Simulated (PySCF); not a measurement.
# C3H12NPSi: magnetic properties

Aim: compute the magnetic properties of C3H12NPSi (`CCN(C)P[SiH3]`).

Programs: PySCF 2.14.0, with routines of our own; each step states its level. All values are computed. Atoms count from 0.

## Step 1: The starting structure

18 atoms, charge 0, multiplicity 1; geometry from: GFN2-xTB.

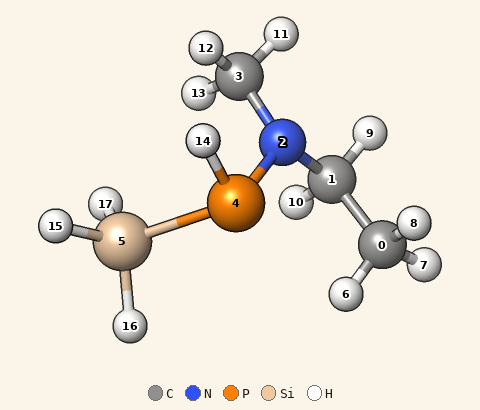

The starting geometry (carbon grey, nitrogen blue, phosphorus orange, silicon light orange, hydrogen white).

## Step 2: Magnetic properties: GIAO B3LYP/pcSseg-1

The job: settings as JSON, then the geometry in Å.

```
{"job": {"kind": "mag", "xc": "B3LYP", "basis": "pcSseg-1", "isotopologues": 2}, "charge": 0, "multiplicity": 1}
C     -2.237546     0.842743    -0.052748
C     -1.323172    -0.240641    -0.597266
N     -0.336294    -0.676891     0.379840
C      0.459132    -1.779109    -0.120758
P      0.441993     0.540927     1.310185
Si     2.204624     1.261234     0.090453
H     -1.683710     1.767691     0.104030
H     -3.045622     1.032770    -0.755138
H     -2.657188     0.525285     0.898586
H     -1.920093    -1.123769    -0.854808
H     -0.835930     0.110162    -1.521726
H     -0.210489    -2.602685    -0.378414
H      1.141521    -2.117246     0.658384
H      1.044208    -1.518355    -1.011853
H      1.169159    -0.379857     2.069909
H      3.435439     1.199956     0.877703
H      1.906631     2.645552    -0.282193
H      2.438577     0.518549    -1.155016
```

Method: GIAO B3LYP/pcSseg-1 magnetisability, rotational g tensor and spin-rotation constants, non-relativistic, gas phase.

Command:

```sh
$ OMP_NUM_THREADS=1 python excited_run.py task.json out
```

The driver reads the jobs from task.json and runs them one after another.

What it wrote:

```text
coarse grid: 15008 points
cycle   1  E = -807.0376929204  dE =  3.280e-01  |g| = 3.959e-01  |ddm| = 3.646e+00
cycle   2  E = -807.0083488634  dE =  2.934e-02  |g| = 5.250e-01  |ddm| = 9.528e-01
cycle   3  E = -807.0765941347  dE = -6.825e-02  |g| = 1.046e-01  |ddm| = 6.472e-01
cycle   4  E = -807.0787915641  dE = -2.197e-03  |g| = 3.253e-02  |ddm| = 1.122e-01
cycle   5  E = -807.0790144141  dE = -2.229e-04  |g| = 4.779e-03  |ddm| = 2.556e-02
cycle   6  E = -807.0790192886  dE = -4.874e-06  |g| = 1.870e-03  |ddm| = 7.036e-03
final grid: 132936 points
cycle   7  E = -807.1178027364  dE = -2.496e-05  |g| = 6.687e-03  |ddm| = 2.032e-02
cycle   8  E = -807.1177954328  dE =  7.304e-06  |g| = 8.463e-03  |ddm| = 1.357e-02
cycle   9  E = -807.1178139489  dE = -1.852e-05  |g| = 9.676e-04  |ddm| = 8.338e-03
cycle  10  E = -807.1178141496  dE = -2.007e-07  |g| = 2.234e-04  |ddm| = 1.063e-03
cycle  11  E = -807.1178141590  dE = -9.405e-09  |g| = 5.564e-05  |ddm| = 2.196e-04
cycle  12  E = -807.1178141596  dE = -6.796e-10  |g| = 1.623e-05  |ddm| = 7.142e-05
converged SCF energy = -807.1178141596

Magnetisability tensor (1e-30 J/T^2)
    -1377.30      -54.15      -34.87
      -54.15    -1367.03      -40.03
      -34.87      -40.03    -1345.29
isotropic -1363.21   principal values   -1452.56  -1324.11  -1312.96
isotropic susceptibility -82.094 1e-6 cm^3/mol

Inertial axes            a          b          c
rot. const./GHz      3.0136     1.4684     1.2616
chi total           -85.542    -80.728    -80.012
chi diamagnetic    -545.910   -961.079  -1114.512
chi paramagnetic    460.368    880.350   1034.500
quadrupole/D A        0.884      0.866     -1.750
g nuclear            0.6304     0.5936     0.6018
g electronic        -0.6518    -0.6073    -0.6131
g total             -0.0214    -0.0138    -0.0113

Spin-rotation constants (kHz, H = +C I.J)
atom  isotope        aa         bb         cc
  2    14N        0.143      0.019      0.060
  4    31P        3.949      2.344      1.905
  6     1H       -0.082     -0.065     -0.147
  7     1H       -0.114     -0.141     -0.083
  8     1H       -0.279     -0.163      0.009
  9     1H       -0.025     -0.070     -0.147
 10     1H       -0.246     -0.161      0.017
 11     1H        0.022     -0.098     -0.142
 12     1H       -0.182     -0.119     -0.049
 13     1H       -0.230     -0.151      0.014
 14     1H       -0.301     -0.014     -0.046
 15     1H        0.007     -0.140     -0.084
 16     1H       -0.283      0.018     -0.094
 17     1H       -0.261     -0.056     -0.014
  0    13C*       0.482      0.220      0.180
  1    13C*       0.593      0.313      0.245
  3    13C*       0.678      0.213      0.294
  5   29Si*      -1.544     -0.712     -0.650
* in the singly substituted isotopologue

Isotopologues: g along a, b, c
2H    at 6,7,8,9,10,11,    -0.0173    -0.0116    -0.0094
13C   at 0                 -0.0213    -0.0135    -0.0111
```

Run time: 60 s. Hardware: 1 thread of Arm Neoverse N1, shared host; peak memory 0.87 GiB.

In short:

```
              quantity                      value
       magnetisability           -1363·10⁻³⁰ J/T²
  molar susceptibility         -82.1·10⁻⁶ cm³/mol
rotational g (a, b, c)  -0.0214, -0.0138, -0.0113
```

Orbitals, density, ELF and potential are computed afterwards from the orbital file.

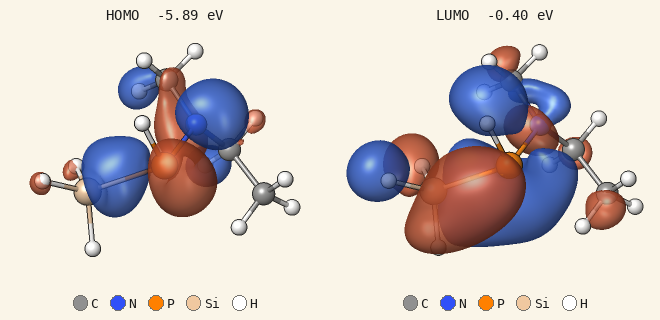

B3LYP/pcSseg-1 orbitals near the gap, drawn at the value that encloses 70 % of each; the two colours are the two signs.

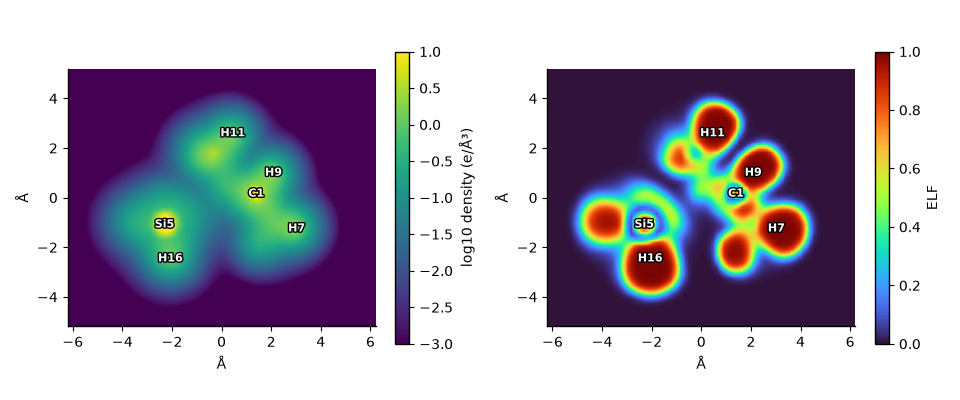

Density (left) and ELF (right) in a plane through or near 6 of the atoms.

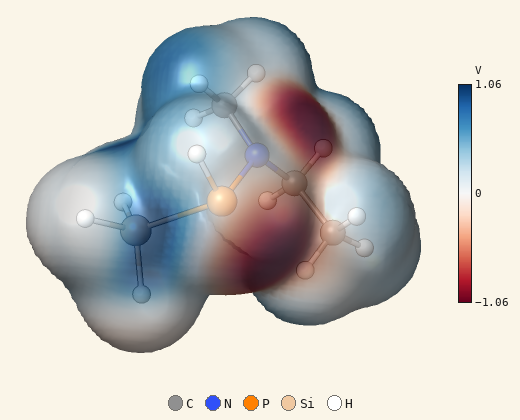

The potential that a unit positive charge feels on the 0.002 e/bohr³ surface, from -0.99 V near P4 to 1.06 V near H10.

## Step 3: Magnetic properties: GIAO B97-2/6-31G*

Settings changed since step 2:

```diff
@@ -1,2 +1,2 @@
-{"job": {"kind": "mag", "xc": "B3LYP", "basis": "pcSseg-1", "isotopologues": 2}, "charge": 0, "multiplicity": 1}
+{"job": {"kind": "mag", "xc": "B97-2", "basis": "6-31G*", "scf": {"damp": 0.3}}, "charge": 0, "multiplicity": 1}
 C     -2.237546     0.842743    -0.052748
```

With the program's defaults for keys left out, this is: GIAO B97-2/6-31G* magnetisability, rotational g tensor and spin-rotation constants, non-relativistic, gas phase.

What it wrote:

```text
damping 0.30 in the first 6 cycles
final grid: 132936 points
cycle   1  E = -807.0082229279  dE =  3.293e-01  |g| = 3.474e-01  |ddm| = 3.660e+00
cycle   2  E = -807.0295693193  dE = -2.135e-02  |g| = 2.183e-01  |ddm| = 6.347e-01
cycle   3  E = -807.0344727633  dE = -4.903e-03  |g| = 1.764e-01  |ddm| = 4.522e-01
cycle   4  E = -807.0362517983  dE = -1.779e-03  |g| = 1.566e-01  |ddm| = 3.709e-01
cycle   5  E = -807.0373842111  dE = -1.132e-03  |g| = 1.433e-01  |ddm| = 3.266e-01
cycle   6  E = -807.0273362922  dE =  1.005e-02  |g| = 2.506e-01  |ddm| = 4.276e-01
cycle   7  E = -806.9994923343  dE =  2.784e-02  |g| = 4.325e-01  |ddm| = 7.012e-01
cycle   8  E = -807.0421504131  dE = -4.266e-02  |g| = 7.469e-03  |ddm| = 4.183e-01
cycle   9  E = -807.0421614372  dE = -1.102e-05  |g| = 4.493e-03  |ddm| = 1.369e-02
cycle  10  E = -807.0421666850  dE = -5.248e-06  |g| = 2.866e-04  |ddm| = 4.264e-03
cycle  11  E = -807.0421667076  dE = -2.250e-08  |g| = 1.404e-04  |ddm| = 6.643e-04
cycle  12  E = -807.0421667128  dE = -5.278e-09  |g| = 3.092e-05  |ddm| = 1.803e-04
cycle  13  E = -807.0421667131  dE = -2.801e-10  |g| = 7.525e-06  |ddm| = 4.541e-05
converged SCF energy = -807.0421667131

Magnetisability tensor (1e-30 J/T^2)
    -1376.11      -45.77      -34.60
      -45.77    -1367.25      -41.85
      -34.60      -41.85    -1346.74
isotropic -1363.37   principal values   -1446.71  -1329.53  -1313.86
isotropic susceptibility -82.104 1e-6 cm^3/mol

Inertial axes            a          b          c
rot. const./GHz      3.0136     1.4684     1.2616
chi total           -85.181    -81.083    -80.047
chi diamagnetic    -543.100   -958.115  -1111.601
chi paramagnetic    457.919    877.032   1031.554
quadrupole/D A        1.028      0.750     -1.777
g nuclear            0.6304     0.5936     0.6018
g electronic        -0.6483    -0.6050    -0.6114
g total             -0.0180    -0.0115    -0.0096

Spin-rotation constants (kHz, H = +C I.J)
atom  isotope        aa         bb         cc
  2    14N        0.126      0.015      0.052
  4    31P        3.524      2.082      1.692
  6     1H       -0.092     -0.070     -0.150
  7     1H       -0.122     -0.147     -0.087
  8     1H       -0.286     -0.168      0.007
  9     1H       -0.032     -0.077     -0.148
 10     1H       -0.251     -0.164      0.016
 11     1H        0.007     -0.103     -0.145
 12     1H       -0.190     -0.124     -0.052
 13     1H       -0.237     -0.158      0.011
 14     1H       -0.305     -0.021     -0.051
 15     1H        0.002     -0.142     -0.087
 16     1H       -0.291      0.016     -0.097
 17     1H       -0.272     -0.060     -0.018
  0    13C*       0.407      0.189      0.152
  1    13C*       0.508      0.268      0.211
  3    13C*       0.587      0.184      0.255
  5   29Si*      -1.385     -0.624     -0.579
* in the singly substituted isotopologue
```

Run time: 35 s. Hardware: 1 thread of Arm Neoverse N1, shared host; peak memory 0.6 GiB.

Key values:

```csv
quantity,value
magnetisability,-1363·10⁻³⁰ J/T²
molar susceptibility,-82.1·10⁻⁶ cm³/mol
"rotational g (a, b, c)","-0.0180, -0.0115, -0.0096"
```

## Step 4: Magnetic properties: GIAO OLYP/ANO-RCC-VDZP

Settings changed since step 3:

```diff
@@ -1,2 +1,2 @@
-{"job": {"kind": "mag", "xc": "B97-2", "basis": "6-31G*", "scf": {"damp": 0.3}}, "charge": 0, "multiplicity": 1}
+{"job": {"kind": "mag", "xc": "OLYP", "basis": "ANO-RCC-VDZP", "scf": {"guess": "huckel"}}, "charge": 0, "multiplicity": 1}
 C     -2.237546     0.842743    -0.052748
```

With the program's defaults for keys left out, this is: GIAO OLYP/ANO-RCC-VDZP magnetisability, rotational g tensor and spin-rotation constants, non-relativistic, gas phase.

What it wrote:

```text
final grid: 132936 points
cycle   1  E = -804.0809564841  dE =  1.273e-01  |g| = 3.202e+00  |ddm| = 6.453e+00
cycle   2  E = -798.8604870728  dE =  5.220e+00  |g| = 4.185e+00  |ddm| = 1.765e+01
cycle   3  E = -806.3016626438  dE = -7.441e+00  |g| = 1.201e+00  |ddm| = 1.696e+01
cycle   4  E = -806.6014744766  dE = -2.998e-01  |g| = 8.126e-01  |ddm| = 2.626e+00
cycle   5  E = -806.7437386296  dE = -1.423e-01  |g| = 3.341e-01  |ddm| = 1.241e+00
cycle   6  E = -806.7667337318  dE = -2.300e-02  |g| = 1.221e-01  |ddm| = 5.981e-01
cycle   7  E = -806.7702426406  dE = -3.509e-03  |g| = 2.928e-02  |ddm| = 1.779e-01
cycle   8  E = -806.7705296855  dE = -2.870e-04  |g| = 6.354e-03  |ddm| = 5.317e-02
cycle   9  E = -806.7705432755  dE = -1.359e-05  |g| = 2.075e-03  |ddm| = 1.381e-02
cycle  10  E = -806.7705447450  dE = -1.469e-06  |g| = 6.131e-04  |ddm| = 3.705e-03
cycle  11  E = -806.7705448689  dE = -1.240e-07  |g| = 1.941e-04  |ddm| = 1.297e-03
cycle  12  E = -806.7705448822  dE = -1.323e-08  |g| = 4.143e-05  |ddm| = 3.597e-04
cycle  13  E = -806.7705448826  dE = -4.609e-10  |g| = 1.535e-05  |ddm| = 7.314e-05
converged SCF energy = -806.7705448826

Magnetisability tensor (1e-30 J/T^2)
    -1336.03      -66.05      -30.01
      -66.05    -1333.12      -41.65
      -30.01      -41.65    -1307.75
isotropic -1325.63   principal values   -1422.95  -1288.72  -1265.24
isotropic susceptibility -79.832 1e-6 cm^3/mol

Inertial axes            a          b          c
rot. const./GHz      3.0136     1.4684     1.2616
chi total           -83.479    -78.229    -77.786
chi diamagnetic    -543.692   -959.266  -1112.642
chi paramagnetic    460.213    881.037   1034.855
quadrupole/D A        0.458      1.129     -1.586
g nuclear            0.6304     0.5936     0.6018
g electronic        -0.6516    -0.6078    -0.6133
g total             -0.0212    -0.0142    -0.0115

Spin-rotation constants (kHz, H = +C I.J)
atom  isotope        aa         bb         cc
  2    14N        0.152      0.028      0.065
  4    31P        3.523      2.123      1.725
  6     1H       -0.078     -0.063     -0.145
  7     1H       -0.108     -0.139     -0.080
  8     1H       -0.282     -0.161      0.012
  9     1H       -0.016     -0.070     -0.143
 10     1H       -0.240     -0.157      0.023
 11     1H        0.027     -0.095     -0.141
 12     1H       -0.172     -0.115     -0.045
 13     1H       -0.224     -0.148      0.019
 14     1H       -0.297     -0.005     -0.043
 15     1H        0.018     -0.140     -0.081
 16     1H       -0.280      0.022     -0.093
 17     1H       -0.255     -0.053     -0.010
  0    13C*       0.456      0.209      0.171
  1    13C*       0.574      0.299      0.238
  3    13C*       0.644      0.202      0.280
  5   29Si*      -1.330     -0.614     -0.562
* in the singly substituted isotopologue
```

It took 2.8 min on 1 thread of Arm Neoverse N1, shared host; peak memory 0.64 GiB.

From this job:

```csv
quantity,value
magnetisability,-1326·10⁻³⁰ J/T²
molar susceptibility,-79.8·10⁻⁶ cm³/mol
"rotational g (a, b, c)","-0.0212, -0.0142, -0.0115"
```

## Step 5: Magnetic properties side by side

```
                 level  ξ (10⁻³⁰ J/T²)     g(a)     g(b)  gap (eV)  functions     time
   GIAO B3LYP/pcSseg-1           -1363  -0.0214  -0.0138      5.49        176     60 s
     GIAO B97-2/6-31G*           -1363  -0.0180  -0.0115      5.72        116     35 s
GIAO OLYP/ANO-RCC-VDZP           -1326  -0.0212  -0.0142      3.89        152  2.8 min
```

## Step 6: Outcome

| quantity | value |
| --- | --- |
| magnetisability (step 2, GIAO B3LYP/pcSseg-1) | -1363·10⁻³⁰ J/T² |
| molar susceptibility (step 2, GIAO B3LYP/pcSseg-1) | -82.1·10⁻⁶ cm³/mol |
| rotational g (a, b, c) (step 2, GIAO B3LYP/pcSseg-1) | -0.0214, -0.0138, -0.0113 |
| surface potential, least and greatest | -0.99 V and 1.06 V |
| magnetisability over the levels | -1363 to -1326·10⁻³⁰ J/T² |

By nearest atom (B3LYP/pcSseg-1), the HOMO sits on N2 41 %; P4 21 % and the LUMO on P4 29 %; Si5 12 %. The magnetisability spreads by 2.8 % over 3 levels, from GIAO B97-2/6-31G* (35 s) to GIAO OLYP/ANO-RCC-VDZP (2.8 min); the runs took 35 s to 2.8 min. Vibrational averaging and real surroundings are missing from these values.
